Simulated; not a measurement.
# Nudged elastic band, with input and output: C$_{2}$H$_{10}$AlNS (part 2 of 2)

The same run, continued: C$_{2}$H$_{10}$AlNS; UHF/6-31G*. One setting was made poor on purpose. It belongs to a series of runs on one base structure; here: band between the two ends.

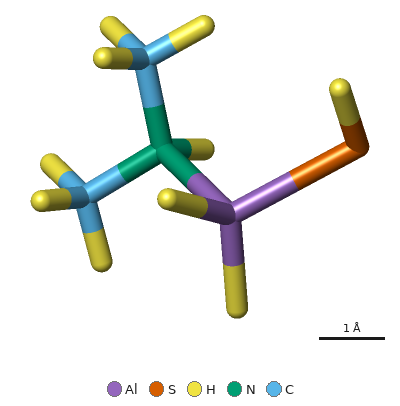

*The input geometry (stick view, seen at a tilt). Sticks mark near contacts.*

**The last band as extended XYZ, continued**
```
15
Properties=species:S:1:pos:R:3:forces:R:3 image=7 energy=-21100.20375
Al    0.3838   -1.5025   -0.4065    0.0005   0.0164  -0.0104
S     2.0009   -0.0001   -2.2212    0.0104   0.0034  -0.0105
H    -0.4107   -2.2660   -1.5468    0.0071   0.0023  -0.0025
H     1.6652   -2.1014    0.3157   -0.0004   0.0019  -0.0067
H     1.3419    1.1440   -2.0983    0.0196  -0.0017  -0.0270
N    -0.4656   -0.1472    0.4080   -0.0022  -0.0321   0.0438
C    -1.7668    0.3408    0.0150   -0.0091   0.0029  -0.0038
C     0.0537    0.5458    1.5637   -0.0003   0.0085   0.0027
H     2.9777    0.3448   -1.3936   -0.0063   0.0040  -0.0013
H    -2.5129    0.1901    0.7966    0.0074   0.0117   0.0060
H    -1.7474    1.4101   -0.2066   -0.0039  -0.0042  -0.0105
H    -2.1168   -0.1726   -0.8740   -0.0082  -0.0045   0.0115
H     1.0447    0.1834    1.8165   -0.0089  -0.0109   0.0114
H     0.1305    1.6213    1.3892    0.0099  -0.0044   0.0024
H    -0.5782    0.4094    2.4423   -0.0156   0.0067  -0.0050
15
Properties=species:S:1:pos:R:3:forces:R:3 image=8 energy=-21100.22167
Al    0.4038   -1.4844   -0.3829    0.0044  -0.0037  -0.0066
S     2.1162   -0.0863   -2.2038    0.0045   0.0133   0.0094
H    -0.3630   -2.1915   -1.5786    0.0010   0.0012  -0.0008
H     1.6644   -2.1149    0.3464    0.0017   0.0001   0.0014
H     1.2916    0.8246   -2.7021    0.0003  -0.0051  -0.0002
N    -0.4626   -0.1689    0.4748   -0.0088   0.0068   0.0074
C    -1.7179    0.3918    0.0317    0.0048   0.0004  -0.0027
C     0.0316    0.4766    1.6687    0.0033   0.0007  -0.0023
H     2.7272    0.7552   -1.3805   -0.0085  -0.0116  -0.0093
H    -2.4893    0.3081    0.7981    0.0012  -0.0003   0.0001
H    -1.6271    1.4517   -0.2164   -0.0007  -0.0004   0.0000
H    -2.0784   -0.1234   -0.8520   -0.0011   0.0005   0.0008
H     0.9618    0.0232    1.9939   -0.0002  -0.0007   0.0020
H     0.2194    1.5408    1.5096    0.0004   0.0005   0.0015
H    -0.6778    0.3973    2.4932   -0.0023  -0.0016  -0.0008
```

This output came from the following input.

**Input file**
```yaml
crystal:
  periodic: [false, false, false]
  atoms:
    - { symbol: Al, position_ang: [0.644808, -1.269888, -0.874256] }
    - { symbol: S, position_ang: [2.659698, -0.47994, -1.516569] }
    - { symbol: H, position_ang: [-0.295302, -1.601502, -2.118452] }
    - { symbol: H, position_ang: [0.651847, -2.184907, 0.433377] }
    - { symbol: H, position_ang: [-0.230867, 1.091711, -0.888595] }
    - { symbol: "N", position_ang: [-0.328228, 0.417886, -0.148161] }
    - { symbol: C, position_ang: [-1.764075, 0.158289, 0.053065] }
    - { symbol: C, position_ang: [0.302933, 0.97961, 1.058393] }
    - { symbol: H, position_ang: [3.330327, -0.701406, -0.388938] }
    - { symbol: H, position_ang: [-1.879737, -0.612137, 0.803793] }
    - { symbol: H, position_ang: [-2.279663, 1.05378, 0.383645] }
    - { symbol: H, position_ang: [-2.200007, -0.187951, -0.87262] }
    - { symbol: H, position_ang: [1.333493, 1.222252, 0.841561] }
    - { symbol: H, position_ang: [-0.216745, 1.874107, 1.386366] }
    - { symbol: H, position_ang: [0.271519, 0.240097, 1.847392] }
magnetization:
  spin_polarized: true
basis:
  gaussian: { orbitals: "6-31G*" }
hamiltonian:
  xc: hf
neb:
  order_check: false
  images: 7
  f_tol: 0.2
  max_iterations: 60
  final_atoms:
    - { symbol: Al, position_ang: [0.40381868, -1.4844142, -0.38291149] }
    - { symbol: S, position_ang: [2.11622263, -0.08627561, -2.20377036] }
    - { symbol: H, position_ang: [-0.36296016, -2.19146458, -1.57863907] }
    - { symbol: H, position_ang: [1.66443739, -2.11487449, 0.34635681] }
    - { symbol: H, position_ang: [1.29163927, 0.82461077, -2.70211365] }
    - { symbol: "N", position_ang: [-0.46258523, -0.16889339, 0.47483965] }
    - { symbol: C, position_ang: [-1.717915, 0.39182594, 0.03166295] }
    - { symbol: C, position_ang: [0.03161107, 0.47658552, 1.66868282] }
    - { symbol: H, position_ang: [2.72716449, 0.75518012, -1.38048268] }
    - { symbol: H, position_ang: [-2.48932531, 0.30810242, 0.7981024] }
    - { symbol: H, position_ang: [-1.62711937, 1.45169767, -0.21644223] }
    - { symbol: H, position_ang: [-2.07839828, -0.12339636, -0.85204467] }
    - { symbol: H, position_ang: [0.96176128, 0.02324298, 1.99392174] }
    - { symbol: H, position_ang: [0.21943614, 1.54079975, 1.50961537] }
    - { symbol: H, position_ang: [-0.6777866, 0.39727447, 2.49322343] }
  initial_path:
    images:
      - { positions_ang: [[0.644808, -1.269888, -0.874256], [2.659698, -0.47994, -1.516569], [-0.295302, -1.601502, -2.118452], [0.651847, -2.184907, 0.433377], [-0.230867, 1.091711, -0.888595], [-0.328228, 0.417886, -0.148161], [-1.764075, 0.158289, 0.053065], [0.302933, 0.97961, 1.058393], [3.330327, -0.701406, -0.388938], [-1.879737, -0.612137, 0.803793], [-2.279663, 1.05378, 0.383645], [-2.200007, -0.187951, -0.87262], [1.333493, 1.222252, 0.841561], [-0.216745, 1.874107, 1.386366], [0.271519, 0.240097, 1.847392]] }
      - { positions_ang: [[0.64971714, -1.37861467, -0.82422104], [2.43139601, -0.29673042, -1.65558107], [-0.27965269, -1.8621188, -1.96372069], [0.92185447, -2.20501375, 0.39741039], [-0.04945139, 0.95399832, -0.87059835], [-0.32793376, 0.34447621, -0.07232063], [-1.74316569, 0.25028451, -0.00169232], [0.26699704, 0.89549173, 1.14808178], [3.16618174, -0.43927247, -0.57128711], [-2.00451143, -0.41909283, 0.75110327], [-2.15213017, 1.19467526, 0.2317335], [-2.13909133, -0.11727006, -0.93684971], [1.28987233, 0.97679659, 1.03052046], [-0.11064151, 1.83989921, 1.39259853], [0.08056024, 0.26249216, 1.94482401]] }
      - { positions_ang: [[0.65462628, -1.48734134, -0.77418608], [2.20309401, -0.11352084, -1.79459315], [-0.26400338, -2.12273561, -1.80898937], [1.19186193, -2.22512049, 0.36144377], [0.13196423, 0.81628565, -0.8526017], [-0.32763952, 0.27106643, 0.00351973], [-1.72225639, 0.34228001, -0.05644964], [0.23106109, 0.81137347, 1.23777057], [3.00203647, -0.17713893, -0.75363623], [-2.12928586, -0.22604866, 0.69841355], [-2.02459733, 1.33557052, 0.07982199], [-2.07817566, -0.04658912, -1.00107941], [1.24625166, 0.73134119, 1.21947991], [-0.00453801, 1.80569142, 1.39883105], [-0.11039852, 0.28488731, 2.04225601]] }
      - { positions_ang: [[0.65953542, -1.59606801, -0.72415112], [1.97479202, 0.06968873, -1.93360522], [-0.24835407, -2.38335241, -1.65425806], [1.4618694, -2.24522724, 0.32547716], [0.31337984, 0.67857297, -0.83460505], [-0.32734529, 0.19765664, 0.0793601], [-1.70134708, 0.43427552, -0.11120697], [0.19512513, 0.7272552, 1.32745935], [2.83789121, 0.0849946, -0.93598534], [-2.2540603, -0.03300449, 0.64572382], [-1.8970645, 1.47646578, -0.07208951], [-2.01725999, 0.02409182, -1.06530912], [1.202631, 0.48588578, 1.40843937], [0.10156548, 1.77148363, 1.40506358], [-0.30135728, 0.30728247, 2.13968802]] }
      - { positions_ang: [[0.66444456, -1.70479469, -0.67411616], [1.74649003, 0.25289831, -2.0726173], [-0.23270476, -2.64396922, -1.49952675], [1.73187686, -2.26533398, 0.28951054], [0.49479546, 0.5408603, -0.8166084], [-0.32705105, 0.12424685, 0.15520047], [-1.68043777, 0.52627102, -0.16596429], [0.15918917, 0.64313694, 1.41714814], [2.67374594, 0.34712814, -1.11833445], [-2.37883473, 0.16003968, 0.59303409], [-1.76953166, 1.61736104, -0.22400102], [-1.95634432, 0.09477275, -1.12953883], [1.15901033, 0.24043038, 1.59739883], [0.20766898, 1.73727584, 1.4112961], [-0.49231604, 0.32967762, 2.23712002]] }
      - { positions_ang: [[0.59928809, -1.64969956, -0.601315], [1.83892318, 0.16810483, -2.10540556], [-0.26526861, -2.53084306, -1.51930483], [1.71501699, -2.22771911, 0.30372211], [0.69400641, 0.61179792, -1.28798471], [-0.36093459, 0.05096179, 0.23511026], [-1.68980708, 0.49265975, -0.11655748], [0.12729465, 0.60149908, 1.48003181], [2.68710058, 0.44914113, -1.18387151], [-2.40645737, 0.19705537, 0.64430117], [-1.73392859, 1.5759452, -0.22211132], [-1.98685781, 0.04023048, -1.06016529], [1.10969807, 0.18613353, 1.69652955], [0.21061077, 1.68815682, 1.43587592], [-0.53868368, 0.34657684, 2.30114588]] }
      - { positions_ang: [[0.53413162, -1.59460444, -0.52851383], [1.93135633, 0.08331135, -2.13819383], [-0.29783246, -2.4177169, -1.53908291], [1.69815713, -2.19010424, 0.31793368], [0.89321736, 0.68273554, -1.75936102], [-0.39481814, -0.02232327, 0.31502006], [-1.69917638, 0.45904848, -0.06715067], [0.09540012, 0.55986123, 1.54291548], [2.70045522, 0.55115413, -1.24940857], [-2.43408002, 0.23407105, 0.69556825], [-1.69832551, 1.53452935, -0.22022162], [-2.0173713, -0.0143118, -0.99079175], [1.0603858, 0.13183668, 1.79566028], [0.21355256, 1.63903779, 1.46045574], [-0.58505132, 0.36347605, 2.36517173]] }
      - { positions_ang: [[0.46897515, -1.53950932, -0.45571266], [2.02378948, -0.00148213, -2.17098209], [-0.33039631, -2.30459074, -1.55886099], [1.68129726, -2.15248936, 0.33214525], [1.09242831, 0.75367316, -2.23073734], [-0.42870169, -0.09560833, 0.39492985], [-1.70854569, 0.42543721, -0.01774386], [0.0635056, 0.51822337, 1.60579915], [2.71380985, 0.65316712, -1.31494563], [-2.46170266, 0.27108674, 0.74683532], [-1.66272244, 1.49311351, -0.21833193], [-2.04788479, -0.06885408, -0.92141821], [1.01107354, 0.07753983, 1.89479101], [0.21649435, 1.58991877, 1.48503555], [-0.63141896, 0.38037526, 2.42919758]] }
      - { positions_ang: [[0.40381868, -1.4844142, -0.38291149], [2.11622263, -0.08627561, -2.20377036], [-0.36296016, -2.19146458, -1.57863907], [1.66443739, -2.11487449, 0.34635681], [1.29163927, 0.82461077, -2.70211365], [-0.46258523, -0.16889339, 0.47483965], [-1.717915, 0.39182594, 0.03166295], [0.03161107, 0.47658552, 1.66868282], [2.72716449, 0.75518012, -1.38048268], [-2.48932531, 0.30810242, 0.7981024], [-1.62711937, 1.45169767, -0.21644223], [-2.07839828, -0.12339636, -0.85204467], [0.96176128, 0.02324298, 1.99392174], [0.21943614, 1.54079975, 1.50961537], [-0.6777866, 0.39727447, 2.49322343]] }
```

Command:
```bash
dft run input.yaml --threads 2 --pin off --max-ram 3072MiB --backend cpu --events-out ev --progress --plain --runs-dir out
```

**Key numbers**

| quantity | value |
| --- | --- |
| outcome | converged |
| highest image above the start | 2.213 eV |
| highest image above the end | 0.636 eV |
| hardware | 2 threads of AMD EPYC (Zen 5), 16 GiB of memory available, shared host |
| wall time | 2.8 min (CPU time 5.2 min) |
| peak memory | 0.31 GiB |

**Remarks**

A deliberately poor setting: loose force. Whether the highest image is a saddle point, and of what order, was not checked.
